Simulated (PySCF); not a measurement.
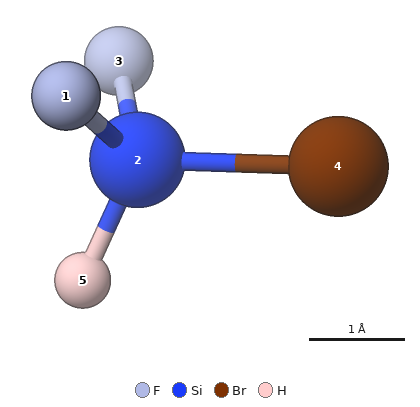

**Figure 1.** The structure as given in the input (ball-and-stick view, seen at a tilt; atoms are numbered from 1 in the order of the input). Bond lengths as drawn: Br–Si 2.17 Å, F–Si 1.59 Å and H–Si 1.43 Å.

NMR shielding calculation of SiHBrF2

The run: NMR shielding calculation of SiHBrF2. Method and program: GIAO PBE0/pcSseg-1 NMR shielding, non-relativistic, gas phase (PySCF 2.14.0).

The geometry comes from this level: GFN2-xTB. Figures and captions count atoms from 1; the log counts them from 0 in places.

Input
```
{"job": {"kind": "nmr", "xc": "PBE0", "basis": "pcSseg-1"}, "charge": 0, "multiplicity": 1}
F     -0.680383     1.253572    -0.695840
Si    -0.110639    -0.000683     0.088241
F     -0.670135    -1.237407    -0.730320
Br     2.047504     0.009691    -0.119732
H     -0.577725    -0.022321     1.440466
```

The first line tells a small driver script what to run in PySCF; the rest is the geometry in Å.

Hardware: 1 CPU thread, shared host.

Launch command:
```bash
OMP_NUM_THREADS=1 python <driver script> task.json out
```

The program's output
```
coarse grid: 26816 points
cycle   1  E = -3063.1023838127  dE = -8.019e-01  |g| = 9.793e-01  |ddm| = 2.238e+00
cycle   2  E = -3063.0068279586  dE =  9.556e-02  |g| = 1.150e+00  |ddm| = 1.105e+00
cycle   3  E = -3063.1887419349  dE = -1.819e-01  |g| = 1.963e-01  |ddm| = 7.400e-01
cycle   4  E = -3063.1936729803  dE = -4.931e-03  |g| = 2.939e-02  |ddm| = 1.027e-01
cycle   5  E = -3063.1937494649  dE = -7.648e-05  |g| = 4.229e-03  |ddm| = 2.047e-02
cycle   6  E = -3063.1937542894  dE = -4.825e-06  |g| = 1.509e-03  |ddm| = 5.753e-03
final grid: 53584 points
cycle   7  E = -3063.1935945283  dE =  8.672e-08  |g| = 1.689e-03  |ddm| = 3.127e-03
cycle   8  E = -3063.1935943410  dE =  1.872e-07  |g| = 1.969e-03  |ddm| = 3.654e-03
cycle   9  E = -3063.1935952010  dE = -8.599e-07  |g| = 6.503e-05  |ddm| = 1.958e-03
cycle  10  E = -3063.1935952017  dE = -7.512e-10  |g| = 5.991e-06  |ddm| = 5.482e-05
```

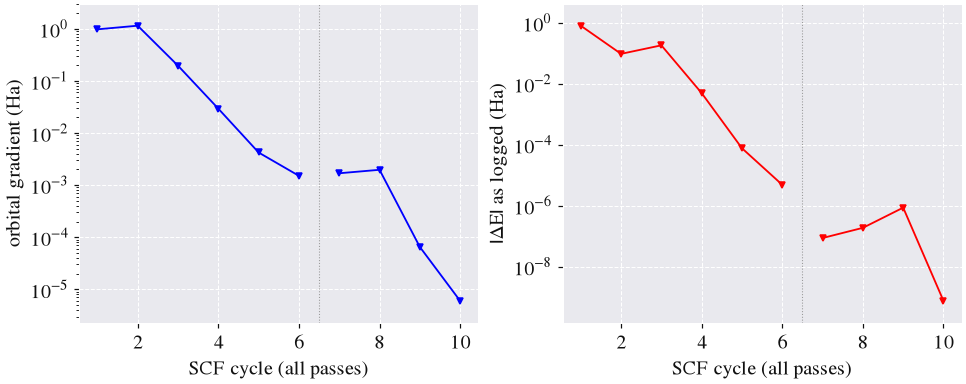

**Figure 2.** Convergence of the self-consistent field: orbital gradient and size of the energy change against the SCF cycle. The dotted line marks the change from a coarse to the final integration grid. The first 6 cycles use a coarse grid, the final grid takes over at cycle 7, and the field converges after 10 cycles in all.

```
converged SCF energy = -3063.1935952017

GIAO shielding tensors (ppm)
atom      isotropic    diamagn.    paramagn.     s11        s22        s33       span
  0 F      297.673     468.517    -170.844    232.551    299.069    361.398    128.847
  1 Si     367.488     875.893    -508.405    337.998    361.875    402.589     64.591
  2 F      297.605     468.526    -170.921    232.461    299.118    361.236    128.775
  3 Br    2507.971    3125.356    -617.385   2251.575   2333.574   2938.764    687.189
  4 H       26.408      27.946      -1.538     21.936     23.461     33.827     11.892
```

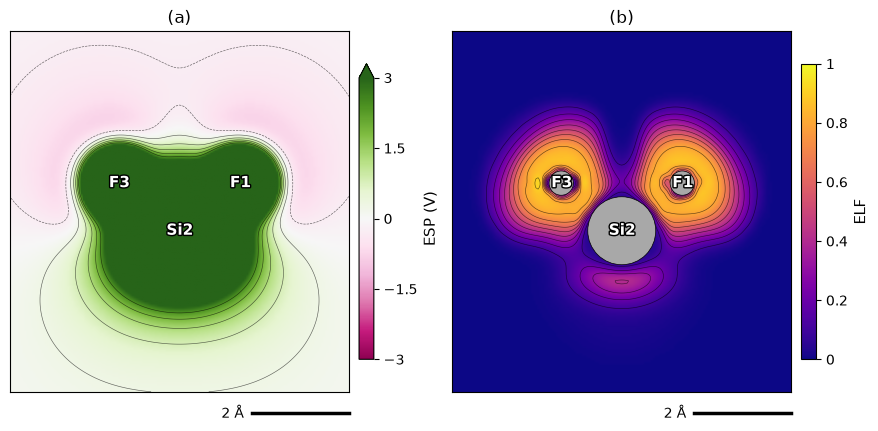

**Figure 3.** (a) electrostatic potential; (b) ELF on the plane of atoms F1, Si2 and F3. Grey discs, where drawn, cover atomic cores. The section cuts through F and Si sites. Si–F (1.59 Å): the ELF peaks at about 0.85 between the atoms.

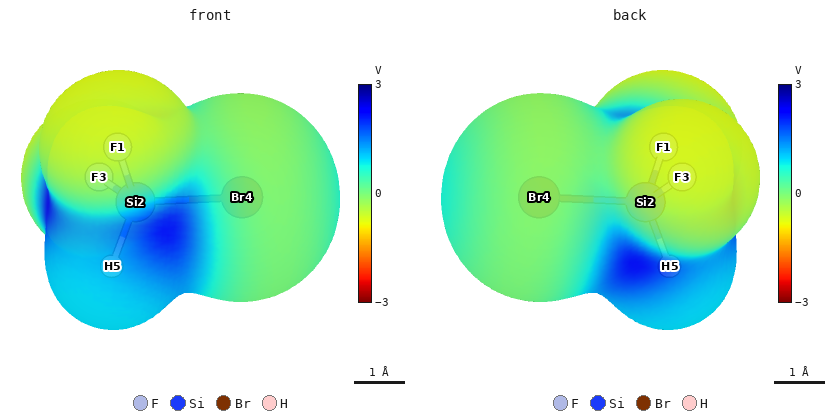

**Figure 4.** The electrostatic potential painted on the density surface at 0.002 e/bohr³, seen at a tilt and from behind; the colour scale runs from red (negative) to blue (positive). Its dipole moment is 1.67 D.

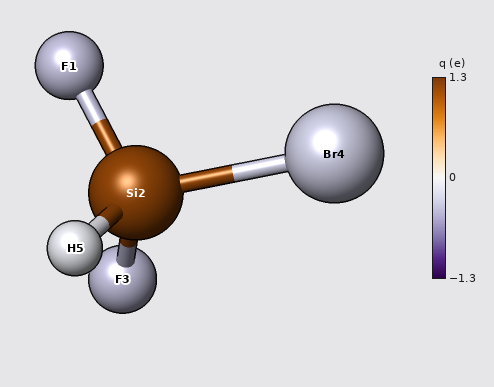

**Figure 5.** Mulliken charges, as the colour of each atom (ball-and-stick view, seen at a tilt; atoms are numbered from 1 in the order of the input; Mulliken charges depend strongly on the basis). By element: F −0.39, Si +1.21, Br −0.32 and H −0.11 e.

Summary

| quantity | value |
| --- | --- |
| outcome | converged |
| total energy | −3063.193595 hartree |
| HOMO | −9.33 eV |
| LUMO | 0.43 eV |
| dipole moment | 1.67 D |
| isotropic shielding, F | 297.6 to 297.7 ppm |
| isotropic shielding, Si | 367.5 ppm |
| isotropic shielding, Br | 2508.0 ppm |
| isotropic shielding, H | 26.4 ppm |
| wall time | 8.5 s |
| peak memory | 0.45 GiB |

Notes

Spin–orbit coupling is left out, which matters for the heavy atoms.

Hardware: one thread of Arm Neoverse V1. The machine was shared with other jobs.
